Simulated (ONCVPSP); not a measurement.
**Pseudopotential generation for oxygen: ONCV, PBE**

Aim: build the potential from the settings below, then test how well it stands in for the atom: other configurations, scattering, ghost states and the plane-wave cutoff that it needs.

The numbers are computed with ONCVPSP 4.0.1.1 (patched build) (PBE, scalar-relativistic, spin-unpolarised reference atom).

**1. The atom and the settings**

Typed settings, in words:

- element: oxygen (O, Z = 8)
- type: optimised norm-conserving Vanderbilt (ONCV)
- frozen core: [He]
- valence charge: 6
- reference configuration: 2s2 2p4
- partial waves: 2s: rc 0.70 bohr, ncon 4, nbas 7, qcut 7.1 1/bohr, 2 projectors, debl 1.8 Ha; 2p: rc 1.60 bohr, ncon 4, nbas 8, qcut 6.5 1/bohr, 2 projectors, debl 0.4 Ha; d scattering state at 0.05 Ha: rc 1.50 bohr, ncon 5, nbas 9, qcut 3.9 1/bohr, 2 projectors, debl 1.9 Ha
- local potential: polynomial inside 0.70 bohr (lpopt 5, dvloc0 -1 Ha)
- core correction: Teter function fitted to the true core (icmod 2), fcfact 0.25

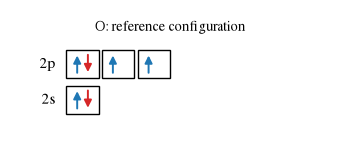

The outer shells as boxes. The arrows follow Hund's rule for the drawing; the calculation itself is spin-unpolarised.

**2. Generation**

Input file O.dat:

```
# ATOM AND REFERENCE CONFIGURATION
# atsym  z   nc   nv     iexc    psfile
  O 8.00    1    2        4      upf
#
#   n    l    f
    1    0    2.00
    2    0    2.00
    2    1    4.00
#
# PSEUDOPOTENTIAL AND OPTIMIZATION
# lmax
    2
#
#   l,   rc,      ep,       ncon, nbas, qcut
    0    0.70    0.00    4    7    7.10
    1    1.60    0.00    4    8    6.50
    2    1.50    0.05    5    9    3.90
#
# LOCAL POTENTIAL
# lloc, lpopt,  rc(5),   dvloc0
    4    5    0.70   -1.00
#
# VANDERBILT-KLEINMAN-BYLANDER PROJECTORs
# l, nproj, debl
    0    2    1.80
    1    2    0.40
    2    2    1.90
#
# MODEL CORE CHARGE
# icmod, fcfact, rcfact
    2    0.25    0.80
#
# LOG DERIVATIVE ANALYSIS
# epsh1, epsh2, depsh
   -2.00    5.00    0.02
#
# OUTPUT GRID
# rlmax, drl
    6.00    0.01
#
# TEST CONFIGURATIONS
# ncnf
    4
# nvcnf
#   n    l    f
    2
    2    0    2.00
    2    1    3.00
#
    2
    2    0    2.00
    2    1    2.00
#
    2
    2    0    2.00
    2    1    1.00
#
    2
    2    0    1.00
    2    1    5.00
#
```

The run is started by

```sh
$ oncvpsp.x < O.dat > O.out
```

Output in O.out (without the consistency checks and plot data):

```text
ONCVPSP  (Optimized Norm-Conservinng Vanderbilt PSeudopotential)
scalar-relativistic version 4.0.1.1, modified

#   n    l    f        energy (Ha)
    1    0    2.00    -1.8914769E+01
    2    0    2.00    -8.8057190E-01
    2    1    4.00    -3.3186936E-01

Reference configufation results
  iterations    20
  all-electron total energy (Ha)   -7.50018258D+01

Begin loop to  construct optimized pseudo wave functions
and semi-local pseudopoentials for all angular momenta

   Wellstate for l =  0  n =  3
     eigenvalue =   0.9194
     asymptotic potential =   1.4194
     half-point radius =  2.5929

Calculating optimized projector #   1

 for l=   0

    Fraction of norm inside rc  0.186415
    Optimizing pswf for qcut=   7.12 a_B^-1,  ecut=  25.32 Ha
    Residual kinetic energy error=  1.40D-02 Ha

    Energy error per electron        Cutoff
         Ha          eV             Ha
         0.01000     0.27211       27.58
         0.00100     0.02721       88.27
         0.00010     0.00272      203.70
         0.00001     0.00027      242.21

Calculating optimized projector #   2

 for l=   0

    Fraction of norm inside rc  0.054516
    Optimizing pswf for qcut=   7.12 a_B^-1,  ecut=  25.32 Ha
    Residual kinetic energy error=  6.77D-03 Ha

    Energy error per electron        Cutoff
         Ha          eV             Ha
         0.01000     0.27211       22.22
         0.00100     0.02721       94.44
         0.00010     0.00272      318.67
         0.00001     0.00027      372.49

   Wellstate for l =  1  n =  3
     eigenvalue =   0.0681
     asymptotic potential =   0.5681
     half-point radius = 16.1199

Calculating optimized projector #   1

 for l=   1

    Fraction of norm inside rc  0.748504
    Optimizing pswf for qcut=   6.51 a_B^-1,  ecut=  21.19 Ha
    Residual kinetic energy error=  5.90D-04 Ha

    Energy error per electron        Cutoff
         Ha          eV             Ha
         0.01000     0.27211       15.91
         0.00100     0.02721       20.23
         0.00010     0.00272       66.18
         0.00001     0.00027       83.19

Calculating optimized projector #   2

 for l=   1

    Fraction of norm inside rc  0.024223
    Optimizing pswf for qcut=   6.51 a_B^-1,  ecut=  21.19 Ha
    Residual kinetic energy error=  4.04D-05 Ha

    Energy error per electron        Cutoff
         Ha          eV             Ha
         0.01000     0.27211        9.20
         0.00100     0.02721       15.23
         0.00010     0.00272       19.66
         0.00001     0.00027       29.50

   Wellstate for l =  2  n =  3
     eigenvalue =   0.0500
     asymptotic potential =   0.5500
     half-point radius = 39.1255

   Wellstate for l =  2  n =  4
     eigenvalue =   1.9500
     asymptotic potential =   2.4500
     half-point radius =  3.4713

Calculating optimized projector #   1

 for l=   2

    Fraction of norm inside rc  0.000020
    Optimizing pswf for qcut=   3.89 a_B^-1,  ecut=   7.58 Ha
    Residual kinetic energy error=  6.30D-07 Ha

    Energy error per electron        Cutoff
         Ha          eV             Ha
         0.01000     0.27211        0.01
         0.00100     0.02721        0.11
         0.00010     0.00272        0.44
         0.00001     0.00027        1.82

Calculating optimized projector #   2

 for l=   2

    Fraction of norm inside rc  0.175139
    Optimizing pswf for qcut=   3.89 a_B^-1,  ecut=   7.58 Ha
    Residual kinetic energy error=  2.46D-02 Ha

    Energy error per electron        Cutoff
         Ha          eV             Ha
         0.01000     0.27211       10.36
         0.00100     0.02721       16.74
         0.00010     0.00272       64.79
         0.00001     0.00027      156.24

Construct Vanderbilt / Kleinmman-Bylander projectors

B matrix Hermiticity error, ll=   0
   1   2    9.1780E-05

  Orthonormal projector coefficients  1.9047E+02  9.5484E+00

B matrix Hermiticity error, ll=   1
   1   2    6.5168E-06

  Orthonormal projector coefficients -3.8136E+00 -3.2328E+00

B matrix Hermiticity error, ll=   2
   1   2    3.6128E-07

  Orthonormal projector coefficients -2.4781E+01 -1.3514E+01

Model core correction analysis
  based on d2Exc/dn_idn_j

d2excae - all-electron derivatives

   -5.340139D-02   -4.550065D-02
   -4.550282D-02   -4.343596D-02

d2excps - pseudofunction derivatives with no core correction

   -5.196150D-02   -4.718170D-02
   -4.718293D-02   -4.412377D-02

rms 2nd derivative error    1.431350E-03

amplitude prefactor, scale prefactor
    6.5138    1.2878

d2excps - pseudofunction derivatives with core correction

   -5.132589D-02   -4.721388D-02
   -4.721490D-02   -4.433359D-02

rms 2nd derivative error    1.656789E-03

Pseudoatom total energy  -15.526715

Diagnostic tests using Vanderbilt-Kleinman-Bylander pseudopotentials
  1 or more projectors used as specified by nproj input data

   l    rcore       rmatch      e in        delta e   norm test  slope test

   0   0.7004018   0.7216675  -0.8805719  -0.0000093   1.0000504   1.0000225
   0   0.7004018   0.7216675   0.9194281   0.0000605   1.0002507   1.0002507

   1   1.6086685   1.6575111  -0.3318694  -0.0000025   1.0000361   1.0000428
   1   1.6086685   1.6575111   0.0681306  -0.0000005   1.0000705   1.0000705

   2   1.5062212   1.5519534   0.0500000   0.0000059   1.0000392   1.0000392
   2   1.5062212   1.5519534   1.9500000   0.0000148   1.0002450   1.0002450

 Testing for bound ghosts
   n   l    E NL Schr. Eq   E Basis Diag.   E Cutoff

   1   0       -0.880581       -0.697712    378.95

   2   1       -0.331872       -0.329664    116.82

 Testing for highly-localized positive-energy ghosts
       l    <radius>/rc     E Basis Diag.   E Cutoff

       0        0.427252      457.526934    378.95  WARNING - GHOST(+)

       2        0.599843        2.925982    193.63  WARNING - GHOST(+)

Test configuration 0

   n   l     f        eae           eps        diff
   1   0  2.0000  -18.91476935
   2   0  2.0000   -0.88057190   -0.88058120   -9.30D-06
   2   1  4.0000   -0.33186936   -0.33187190   -2.54D-06

    Total energies and differences
      AE_ref= -7.50018258D+01  AE_tst= -7.50018258D+01  dif=  0.00D+00
      PS_ref= -1.55267147D+01  PS_tst= -1.55267147D+01  dif=  1.78D-15
      PSP excitation error= -1.78D-15

Test configuration 1

   n   l     f        eae           eps        diff
   1   0  2.0000  -19.60819054
   2   0  2.0000   -1.45761465   -1.45663433    9.80D-04
   2   1  3.0000   -0.89851879   -0.89225921    6.26D-03

    Total energies and differences
      AE_ref= -7.50018258D+01  AE_tst= -7.43980121D+01  dif=  6.04D-01
      PS_ref= -1.55267147D+01  PS_tst= -1.49251426D+01  dif=  6.02D-01
      PSP excitation error=  2.24D-03

Test configuration 2

   n   l     f        eae           eps        diff
   1   0  2.0000  -20.49678569
   2   0  2.0000   -2.14418580   -2.13481261    9.37D-03
   2   1  2.0000   -1.58911092   -1.56189845    2.72D-02

    Total energies and differences
      AE_ref= -7.50018258D+01  AE_tst= -7.31637494D+01  dif=  1.84D+00
      PS_ref= -1.55267147D+01  PS_tst= -1.37059791D+01  dif=  1.82D+00
      PSP excitation error=  1.73D-02

Test configuration 3

   n   l     f        eae           eps        diff
   1   0  2.0000  -21.56493167
   2   0  2.0000   -2.92121457   -2.89022878    3.10D-02
   2   1  1.0000   -2.38713604   -2.31550565    7.16D-02

    Total energies and differences
      AE_ref= -7.50018258D+01  AE_tst= -7.11841145D+01  dif=  3.82D+00
      PS_ref= -1.55267147D+01  PS_tst= -1.17733913D+01  dif=  3.75D+00
      PSP excitation error=  6.44D-02

Test configuration 4

   n   l     f        eae           eps        diff
   1   0  2.0000  -18.94122740
   2   0  1.0000   -0.89742521   -0.89994628   -2.52D-03
   2   1  5.0000   -0.34733384   -0.34975521   -2.42D-03

    Total energies and differences
      AE_ref= -7.50018258D+01  AE_tst= -7.44524220D+01  dif=  5.49D-01
      PS_ref= -1.55267147D+01  PS_tst= -1.49772450D+01  dif=  5.49D-01
      PSP excitation error= -6.60D-05
```

Wall time 2.8 s (1 thread of Intel Xeon Platinum 8559C, shared host).

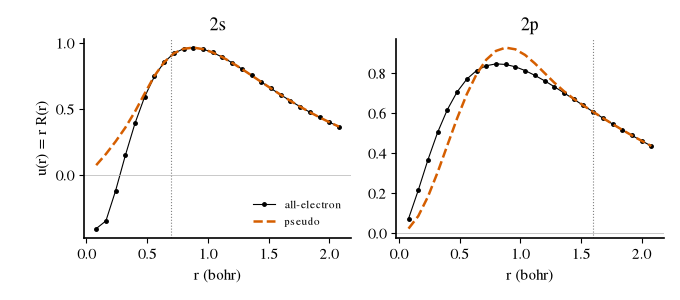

All-electron and pseudo partial waves (2s, 2p), with the matching radii dotted. The curves join 26 sampled radii.

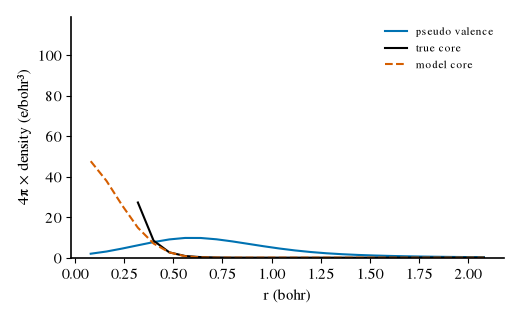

Valence density, true core and model core. The true core is left out near the nucleus, where the program caps it.

**3. The configuration tests of the same run**

Excitation and ionisation energies from 2s2 2p4, with the error of the potential.

| valence configuration | charge | ΔE all-electron (eV) | error AE − PS (meV) |
| --- | --- | --- | --- |
| 2s2 2p3 | +1 | 16.431 | +61 |
| 2s2 2p2 | +2 | 50.015 | +471 |
| 2s2 2p1 | +3 | 103.886 | +1752 |
| 2s1 2p5 | 0 | 14.950 | -1.8 |

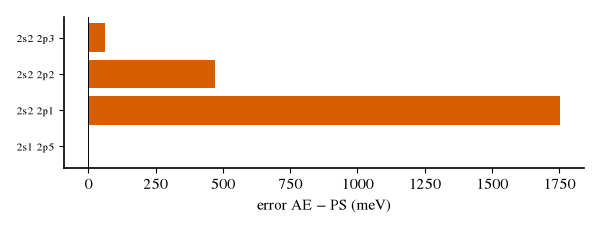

Error of the potential in each test configuration.

**4. Does it scatter like the atom?**

Taken from the files of the generation run. The phase is arctan(r·R′/R) of the radial function R, unwrapped, with energies in Ha. A pole is an energy at which the radial function vanishes at the test radius. The pseudo phase is shifted by a multiple of π to meet the all-electron one at the reference energy. Levels narrower than the energy grid can be missing from the poles. The last column is the largest difference on the grid between −0.5 and +0.5 Ha.

```tsv
channel	radius (bohr)	reference (Ha)	poles AE	poles PS	window around the reference with phases within 0.05 rad (Ha)	largest difference near zero (rad)
s	0.71	-0.88	none	none	the whole range	0.000
p	1.63	-0.33	0.27	0.27	below 2.1	0.000
d	1.52	0.05	4.66	2.94, 4.89	below 2.9	0.000
```

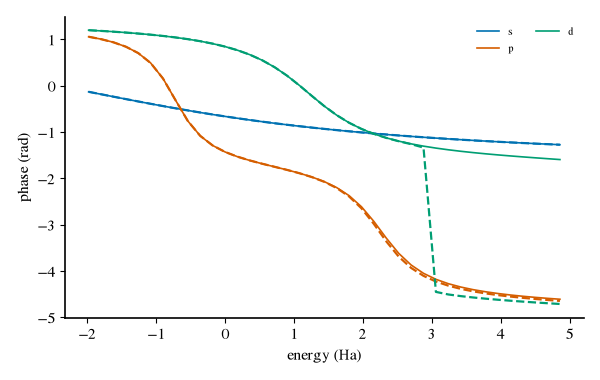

All-electron (solid) and pseudo (dashed) phases against energy.

**5. Plane-wave cutoff and ghosts**

From the same output: the cutoffs (Ha) at which the residual kinetic energy of the hardest occupied pseudo-wave falls to 1 and 0.1 mHa per electron are 88 Ha and 204 Ha.

The program's own ghost test: no bound ghost flagged; GHOST(+) flagged for s at 12449.9 eV, d at 79.6 eV.

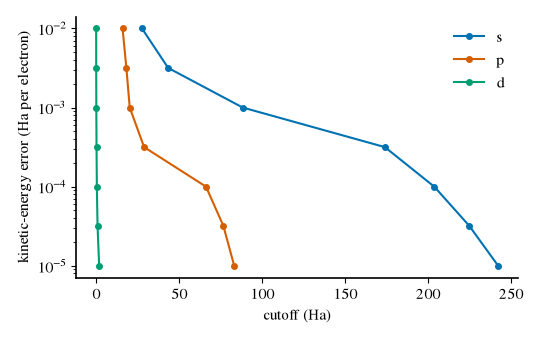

Convergence profile of the first projector's wave in each channel.

**6. Summary of results**

```
                                                quantity                                                 value
  cutoffs for 1 and 0.1 mHa per electron, occupied waves                                      88 Ha and 204 Ha
                                            bound ghosts                                            none found
                                          GHOST(+) flags  d at 80 eV (1 near or above the test basis's cutoff)
                            largest test error (AE − PS)                                +1752 meV, for 2s2 2p1
largest phase difference near zero energy, channels read                                             0.000 rad
 rms error of d²Exc/dn², without and with the model core                                     1.43 and 1.66 mHa
```

What this shows: By total energies transferability is poor: the largest error is 1752 meV on 103.9 eV, for 2s2 2p1. That test lies far up in energy; among those under 40 eV, nearer to bonding, the largest error is 61 meV. By its cutoff, 88 Ha for the looser tolerance, it is very hard. At the looser tolerance the 2s wave is the slowest; 2p needs 20 Ha. No bound ghost shows below the valence levels. Near zero energy the phases of the channels with partial waves agree within 0.001 rad. The program also flags highly localised states, GHOST(+) (d). These are tests on the free atom; a crystal test is still owed.
